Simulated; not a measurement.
# Cd2CuB2: further runs on a relaxed guess

The task, for Cd2CuB2: see whether it has a gap, which orbitals make up the states near it and how charge is shared.

Method: DFT PBE, scalar-relativistic, plane waves, PAW.

1 further run of the same task is left out (set aside as unsound or not needed).

**1. The structure to begin with**

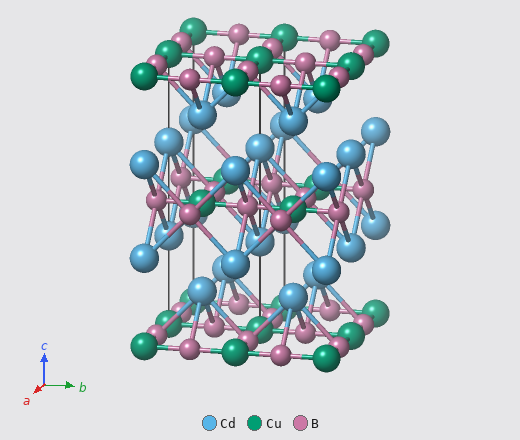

The starting structure, seen slightly off an axis (cadmium blue, copper teal, boron pink). 2×2×1 cells are drawn. Atoms on the faces are drawn again on the opposite ones. The cell drawn here is the conventional one.

Coordinates:

```
CELL_PARAMETERS angstrom
-1.90984 1.90984 5.63884
1.90984 -1.90984 5.63884
1.90984 1.90984 -5.63884
ATOMIC_POSITIONS crystal
Cd 0.67348 0.67348 0.00000
Cd 0.32652 0.32652 0.00000
Cu 0.00000 0.00000 0.00000
B 0.50000 0.00000 0.50000
B 0.00000 0.50000 0.50000
```

It is the end of an earlier relaxation with the same method, from a generated guess; it needn't be the stable form of this composition. At a tolerance of 0.05 Å it has space group I4/mmm (No. 139); it has 16.45 Å³/atom, an uncorrected energy of +0.90 eV/atom over the elements.

**2. Electronic structure at the relaxed geometry**

File input.yaml:

```yaml
crystal:
  lattice:
    - [-1.9098446083, 1.9098446083, 5.6388438502]
    - [1.9098446083, -1.9098446083, 5.6388438502]
    - [1.9098446083, 1.9098446083, -5.6388438502]
  atoms:
    - { symbol: Cd, position: [0.6734758844, 0.6734758844, 0.0] }
    - { symbol: Cd, position: [0.3265241156, 0.3265241156, 0.0] }
    - { symbol: Cu, position: [0.0, 0.0, 0.0] }
    - { symbol: B, position: [0.5, 0.0, 0.5] }
    - { symbol: B, position: [0.0, 0.5, 0.5] }
basis:
  ecutwfc: 420
kpoints:
  mp_grid: { grid: [14, 14, 14] }
  band_path:
    path:
      - [[0.0, 0.0, 0.0], [0.0, 0.0, 0.5], [0.25, 0.25, 0.25], [0.0, 0.5, 0.0], [0.0, 0.0, 0.0], [0.5, 0.5, -0.5], [0.27867847, 0.72132153, -0.27867847]]
      - [[-0.27867847, 0.27867847, 0.27867847], [0.0, 0.0, 0.0]]
      - [[0.0, 0.0, 0.5], [-0.05735693, 0.05735693, 0.5]]
      - [[0.5, 0.5, -0.05735693], [0.5, 0.5, -0.5]]
    npoints: 14
hamiltonian:
  xc: pbe
scf:
  occupations: { method: gaussian, width: 0.1 }
  n_extra_bands: 12
output:
  forces: true
  stress: true
  eigenvalues: true
  populations: true
  dos: { projected: true, de: 0.02, nscf_kmesh: { grid: [17, 17, 17] } }
  bader: true
```

On the command line:

```
> dft run input.yaml --threads 1 --pin off --max-ram 2560MiB --backend cpu --events-out ev --progress --plain --runs-dir out
```

What it wrote:

```text
Warning: RAYON_NUM_THREADS=1 ignored (pool sized by the plan → 1); use --threads N
basis.fft_grid_basis auto: the FFT boxes are laid along the combinations [[1, 0, 1], [0, 1, 1], [0, 0, 1]] of the cell's own vectors, 3.820, 3.820 and 6.252 Å long. The dense box has 27×27×45 points. Along the cell's own vectors, as sized, it would have 45×45×45, 2.78 times as many. Of the 16 symmetry operations that the crystal satisfies within crystal.symmetry.tolerance (time reversal apart; of a slab, those that keep its plane) the dense box along the cell's own vectors carries 16, and the one as laid loses 12 of those. basis.fft_grid_basis: typed keeps the cell's own vectors: state it where this run's energies or levels are differenced outside the engine with another run's, or held beside a run that keeps those vectors.
scf.n_extra_bands = 12 over 33 filled bands (N_el = 65.0): the run solves 45 bands
Engine: dft, aarch64-unknown-linux-gnu
Pseudopotentials: kind: paw
Pseudopotential: Cd, paw, valence charge 20, recommended cutoff 420 eV (normal), Cd.paw
Pseudopotential: Cu, paw, valence charge 19, recommended cutoff 420 eV (normal), Cu.paw
Pseudopotential: B, paw, valence charge 3, recommended cutoff 420 eV (normal), B.paw
Functional definition: PBE
  parameter kappa = 0.804
  parameter beta = 0.06672455060314922
  exchange = pbe_x(kappa = kappa, mu = beta*pi^2/3)
  correlation = pbe_c(beta = beta)
Crystal: 5 atoms, lattice volume = 82.271 Å³
Basis set: ecut = 420 eV, 1615 PW (Γ), FFT grids on a1+a3, a2+a3, a3, exchange–correlation on 54×54×90 points (8 copies of the dense FFT grid, shifted against one another)
Bands: 45, of which v1, the nominal top of the filled ones, is band 33 counted from 1 (32 counted from 0)
Symmetry: 16 space group operations
Space group: I4/mmm (ITA 139), of the structure as read, at distance tolerance 4.3e-5 Å
k-points: 244 of 2744
Non-local potential: Cd, projectors of the file, l = 0: 3, l = 1: 2, l = 2: 2, l = 3: 1
Non-local potential: Cu, projectors of the file, l = 0: 3, l = 1: 2, l = 2: 3, l = 3: 1
Non-local potential: B, projectors of the file, l = 0: 2, l = 1: 2, l = 2: 1
PAW form: soft (Blöchl's): semilocal exchange-correlation on the pseudo side does not see the compensation charge
PAW one-centre angular grid: Cd, 590 points (default); XC on 64 Gauss nodes
PAW one-centre angular grid: Cu, 590 points (default); XC on 64 Gauss nodes
PAW one-centre angular grid: B, 110 points (default); XC on 64 Gauss nodes
Initial density: superposition of atomic densities (neutral atoms: chi_scale 0, normalization atom), corrected by the library's trained network
Initial wavefunctions: pseudopotential atomic-orbital guess
Functional: x = pbe(κ = 0.804, μ = 0.2195149727645171), c = pbe(β = 0.06672455060314922)
SCF iter   1: F=—  HF=-23441.402967 eV  |F-HF|=—  |Δ(HF+E_count)|=         —  Δρ=3.27e-3  dr2=1.48e-2  ethr=1.77e-3  ⟨swp⟩=5.5  Hψ=40292  notcnv=0  defer=365
preconditioner: auto → Kerker (q_TF=auto, 2.623 Å⁻¹)  [metal: Δε(μ)=0.022 eV  Ē_g=12.501 eV  σ=0.100 eV  W_gap=0.12  n_scr=32 (ndim 8)  ℏωp=26.2 eV  f_vac=0.000  D(μ)=1.29/eV (n_scr^D=2)]
SCF iter   2: F=—  HF=-23441.401685 eV  |F-HF|=—  |Δ(HF+E_count)|=   1.28e-3  Δρ=1.96e-3  dr2=7.63e-3  ethr=2.28e-5  ⟨swp⟩=1.8  Hψ=13557  notcnv=0  defer=461
SCF iter   3: F=—  HF=-23441.400481 eV  |F-HF|=—  |Δ(HF+E_count)|=   1.20e-3  Δρ=9.04e-4  dr2=1.25e-3  ethr=1.17e-5  ⟨swp⟩=2.0  Hψ=11681  notcnv=0  defer=461
SCF iter   4: F=—  HF=-23441.400266 eV  |F-HF|=—  |Δ(HF+E_count)|=   2.15e-4  Δρ=4.49e-4  dr2=1.97e-4  ethr=1.92e-6  ⟨swp⟩=2.0  Hψ=11728  notcnv=0  defer=461
SCF iter   5: F=—  HF=-23441.400226 eV  |F-HF|=—  |Δ(HF+E_count)|=   4.00e-5  Δρ=1.74e-4  dr2=3.59e-5  ethr=3.04e-7  ⟨swp⟩=2.0  Hψ=12224  notcnv=0  defer=461
SCF iter   6: F=—  HF=-23441.400250 eV  |F-HF|=—  |Δ(HF+E_count)|=   2.37e-5  Δρ=4.82e-5  dr2=2.24e-6  ethr=5.52e-8  ⟨swp⟩=2.6  Hψ=13474  notcnv=0  defer=461
SCF iter   7: F=—  HF=-23441.400249 eV  |F-HF|=—  |Δ(HF+E_count)|=   1.55e-7  Δρ=1.28e-5  dr2=2.06e-7  ethr=3.44e-9  ⟨swp⟩=2.2  Hψ=15185  notcnv=0  defer=461
SCF iter   8: F=-23441.400249 eV  HF=-23441.400249 eV  |F-HF|=3.27e-11  |Δ(HF+E_count)|=   3.45e-9  Δρ=3.72e-6  dr2=1.10e-8  ethr=1.54e-10  ⟨swp⟩=9.3  Hψ=48703  notcnv=0
SCF 1 converged in 8 iterations: F = -23441.400249 eV  dr2 = 1.10e-8
NSCF: frozen V_eff on 130 k-points
NSCF: frozen V_eff on 405 k-points
SCF converged after 8 iterations
Free energy (F): -23441.400249 eV
Harris-Foulkes:  -23441.400249 eV  (|F-HF|=3.27e-11)
Internal energy: -23441.393706 eV  (E = F + TS)
E sigma→0 (E₀):  -23441.396977 eV
Entropy (-TS):   -0.006544 eV (-1.309 meV/atom)
Fermi energy:    11.257538 eV
--- Per-component energies (eV) ---
  E_band       = -1366.518698
  E_kinetic    = 1391.700184
  E_local      = -11708.599014  (includes V_loc(G=0)·N_el)
  E_nonlocal   = 467.860404
  E_hartree    = 5313.517470
  E_xc         = -504.504557
  E_vxc        = -631.448702  (∫ρ·V_xc dr)
  E_paw        = -9972.767589  (= ΣΔE_a)
  E_vpaw       = -1513.064485  (= ΣTr[D̂ρ^β])
  E_aug_tail   = 0.000246  (compensation charges beyond the density's cutoff)
  E_ewald      = -8428.600849
  E_smearing   = -0.006544  (= −TS)
  E_closure    = -0.000000  (closes the sum)
  Σ components = -23441.400249   (vs F -23441.400249, Δ=0.00e0)
--- Forces (eV/Å), atoms counted from 1 ---
  atom   1  Cd     0.00000000     0.00000000    -0.00001422
  atom   2  Cd    -0.00000000     0.00000000     0.00001422
  atom   3  Cu    -0.00000000     0.00000000     0.00000000
  atom   4  B     -0.00000000     0.00000000     0.00000000
  atom   5  B     -0.00000000    -0.00000000     0.00000000
  max |Σ_I F_I| component: 1.73e-18 eV/Å
--- Stress (GPa, compression-positive) ---
        0.024102       0.000000       0.000000
        0.000000       0.024102      -0.000000
        0.000000      -0.000000      -0.004463
  P = ⅓ Tr σ = 0.0146 GPa (0.146 kbar)
--- Band table (eV; the first three rows and the last of 244) ---
  k-point 0: bands = ["-103.0325", "-91.3753", "-91.3741", "-60.5676", "-60.5676", "-59.9670", "-52.4334", "-52.4334", "-52.4324", "-52.4257", "-52.4253", "-52.4253", "0.5302", "2.3286", "2.5294", "2.6084", "2.6084", "2.6222", "2.6620", "2.7878", "2.7878", "2.8258", "3.0600", "4.7241", "6.2130", "6.7042", "6.8615", "7.1469", "7.1469", "8.3374", "9.0474", "9.0474", "11.7068", "13.5314", "15.1170", "15.1170", "15.3474", "15.6034", "15.6034", "16.8455", "19.2175", "20.6406", "22.0460", "22.5863", "22.5863"]
  k-point 1: bands = ["-103.0325", "-91.3753", "-91.3742", "-60.5676", "-60.5676", "-59.9670", "-52.4334", "-52.4332", "-52.4325", "-52.4256", "-52.4255", "-52.4253", "0.6157", "2.3498", "2.5220", "2.5869", "2.6021", "2.6188", "2.6252", "2.7975", "2.8247", "2.8355", "3.0554", "4.7313", "6.2771", "6.6555", "6.7374", "7.1231", "7.3984", "8.3521", "8.7458", "8.8930", "12.1001", "13.1851", "14.6357", "14.6378", "15.2375", "15.7871", "15.8226", "17.9889", "19.2282", "20.8588", "22.1047", "22.1154", "22.4367"]
  k-point 2: bands = ["-103.0325", "-91.3752", "-91.3742", "-60.5675", "-60.5675", "-59.9670", "-52.4337", "-52.4329", "-52.4328", "-52.4261", "-52.4253", "-52.4252", "0.8629", "2.4082", "2.5189", "2.5311", "2.5475", "2.5879", "2.6522", "2.8082", "2.8464", "2.8781", "3.0437", "4.7569", "6.3993", "6.5287", "6.6280", "7.0537", "7.8855", "8.1272", "8.3365", "8.6720", "12.4872", "12.9873", "13.4552", "13.5678", "15.5873", "16.1370", "16.7762", "18.9780", "19.8757", "21.2185", "21.5491", "21.6989", "21.9999"]
  k-point 243: bands = ["-103.0325", "-91.3753", "-91.3741", "-60.5676", "-60.5676", "-59.9670", "-52.4334", "-52.4334", "-52.4320", "-52.4261", "-52.4252", "-52.4252", "0.7570", "2.2429", "2.4608", "2.5087", "2.5087", "2.6318", "2.7657", "2.8850", "2.9153", "2.9153", "3.0491", "4.5206", "4.7112", "6.7051", "7.1705", "7.1705", "7.3343", "8.8241", "8.8241", "11.0187", "11.7126", "13.5562", "13.6986", "14.9892", "14.9892", "16.7072", "17.2120", "17.2120", "19.4041", "19.5492", "19.5492", "19.8691", "20.0200"]
--- Löwdin populations: 5 sites ---
  site symbol       q [e]
     0     Cd     19.1298
     1     Cd     19.1298
     2     Cu     18.0795
     3      B      4.0726
     4      B      4.0726
  spilling = 0.007933 (of n_electrons = 65.000000)
--- Bader charges: 5 sites ---
  site symbol  charge [e]  shift [e]
     0     Cd      0.2576     0.0000
     1     Cd      0.2576     0.0000
     2     Cu     -0.1274     0.0001
     3      B     -0.1939     0.0000
     4      B     -0.1939     0.0000
  estimated error of the sums over rays = 7.6e-4 e
```

Run time: 2.2 min. Hardware: 1 thread of Arm Neoverse V2, shared host; peak memory 1.1 GiB.

By site:

```tsv
atom	Löwdin electrons	Bader charge (e)	Bader volume (Å³)
Cd1	19.13	+0.26	22.7
Cd2	19.13	+0.26	22.7
Cu3	18.08	-0.13	13.8
B4	4.07	-0.19	11.6
B5	4.07	-0.19	11.6
```

The Löwdin counts miss 0.52 of the 65 electrons, which the atomic orbitals do not span, so they are no charges.

bands.tsv at the labelled points (eV, zero at the Fermi level; the bands nearest the Fermi level):

| point | band 29 | band 30 | band 31 | band 32 | band 33 | band 34 | band 35 | band 36 |
| --- | --- | --- | --- | --- | --- | --- | --- | --- |
| Γ | -4.11 | -2.92 | -2.21 | -2.21 | 0.45 | 2.27 | 3.86 | 3.86 |
| X | -4.53 | -3.37 | -2.48 | -0.96 | -0.61 | 0.80 | 1.47 | 1.62 |
| P | -4.61 | -3.37 | -2.49 | -0.41 | -0.38 | -0.38 | 0.82 | 3.32 |
| N | -3.95 | -3.22 | -2.26 | -0.77 | 0.49 | 1.12 | 1.65 | 1.74 |
| Γ | -4.11 | -2.92 | -2.21 | -2.21 | 0.45 | 2.27 | 3.86 | 3.86 |
| M | -3.92 | -2.43 | -2.43 | -0.24 | 0.46 | 2.30 | 2.44 | 3.73 |
| S | -3.89 | -3.79 | -0.85 | -0.64 | -0.57 | 1.50 | 1.72 | 2.01 |
| S0 | -3.89 | -3.79 | -0.85 | -0.64 | -0.57 | 1.50 | 1.72 | 2.01 |
| Γ | -4.11 | -2.92 | -2.21 | -2.21 | 0.45 | 2.27 | 3.86 | 3.86 |
| X | -4.53 | -3.37 | -2.48 | -0.96 | -0.61 | 0.80 | 1.47 | 1.62 |
| R | -4.51 | -3.35 | -2.35 | -1.83 | 0.34 | 0.83 | 1.53 | 1.70 |
| G | -4.51 | -3.35 | -2.35 | -1.83 | 0.34 | 0.83 | 1.53 | 1.70 |
| M | -3.92 | -2.43 | -2.43 | -0.24 | 0.46 | 2.30 | 2.44 | 3.73 |

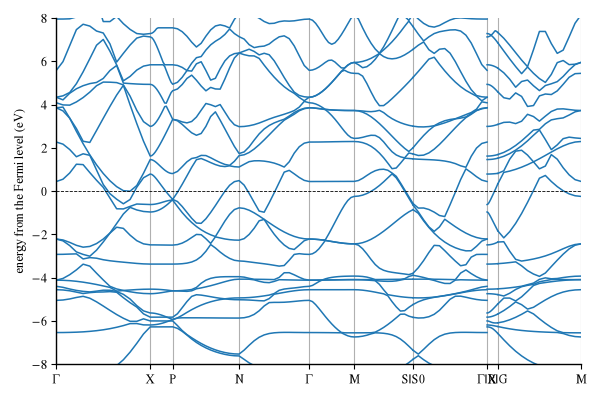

Bands along the path. Deeper bands lie below the window drawn.

States per cell in windows of 1 eV, from dos.tsv and pdos.tsv (zero at the Fermi level):

```
from  to  total  Cd 5s  Cu 3d  B 2s  B 2p
  -8  -7   1.19   0.05   0.08  0.28  0.16
  -7  -6   2.03   0.13   0.85  0.53  0.24
  -6  -5   3.15   0.33   1.71  0.21  0.76
  -5  -4   6.03   0.21   4.78  0.24  0.64
  -4  -3   2.23   0.20   1.20  0.12  0.54
  -3  -2   2.01   0.34   0.39  0.14  0.98
  -2  -1   1.83   0.48   0.21  0.14  0.85
  -1   0   1.51   0.38   0.11  0.12  0.69
   0   1   1.76   0.36   0.10  0.17  0.83
   1   2   2.20   0.39   0.10  0.22  1.11
   2   3   1.96   0.26   0.07  0.17  1.00
   3   4   2.40   0.15   0.07  0.22  1.14
   4   5   2.14   0.08   0.04  0.09  0.68
   5   6   2.33   0.11   0.04  0.07  0.65
```

A further 45 or so states lie below the table's range.

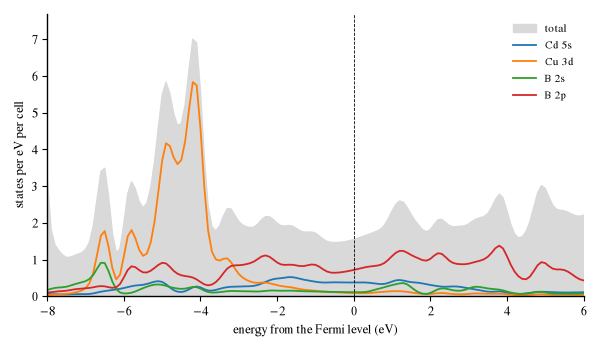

Total and projected density of states, smoothed over about 0.40 eV.

**3. The same system, input altered**

File input.yaml:

```yaml
crystal:
  lattice:
    - [-1.9098446083, 1.9098446083, 5.6388438502]
    - [1.9098446083, -1.9098446083, 5.6388438502]
    - [1.9098446083, 1.9098446083, -5.6388438502]
  atoms:
    - { symbol: CDx, position: [0.6734758844, 0.6734758844, 0.0] }
    - { symbol: Cd, position: [0.3265241156, 0.3265241156, 0.0] }
    - { symbol: Cu, position: [0.0, 0.0, 0.0] }
    - { symbol: B, position: [0.5, 0.0, 0.5] }
    - { symbol: B, position: [0.0, 0.5, 0.5] }
basis:
  ecutwfc: 420
kpoints:
  mp_grid: { grid: [14, 14, 14] }
hamiltonian:
  xc: pbe
scf:
  occupations: { method: gaussian, width: 0.1 }
  max_iter: 100
output:
  forces: true
  eigenvalues: true
  stress: true
```

On the command line:

```
> dft run input.yaml --threads 1 --pin off --max-ram 2560MiB --backend cpu --events-out ev --progress --plain --runs-dir out
```

What it wrote:

```text
Error: YAML parse error: error: line 7 column 17: `CDx` is not an element symbol (H … Og, case-exact)
 --> <input>:7:17
  |
5 |     - [1.9098446083, 1.9098446083, -5.6388438502]
6 |   atoms:
7 |     - { symbol: CDx, position: [0.6734758844, 0.6734758844, 0.0] }
  |                 ^ `CDx` is not an element symbol (H … Og, case-exact)
8 |     - { symbol: Cd, position: [0.3265241156, 0.3265241156, 0.0] }
9 |     - { symbol: Cu, position: [0.0, 0.0, 0.0] }
  |
```

Wall time 0.01 s (1 thread of Arm Neoverse V2, shared host); peak memory 0.02 GiB.

**4. Why it ended so**

Nothing was computed: the input was turned down at the start. Its message: «line 7 column 17: `CDx` is not an element symbol (H … Og, case-exact)»

The element symbol can't be resolved, so no basis or potential can be found for that atom.

What to do: mend the symbol.

**5. Outcome**

| quantity | value |
| --- | --- |
| gap | none (metal) |
| states at the Fermi level | 1.53 per eV per cell |
| Bader charges | Cd +0.26, Cu -0.13, B -0.19 e |

In words: There is no gap at this level. Of the projected weight within 0.25 eV of the Fermi level, the largest part is B 2p (55 %) and Cd 5s (29 %). The projections leave out shells that the potentials don't hold, such as empty d states. Charge transfer between the atoms is small (Bader charges up to 0.3 e).
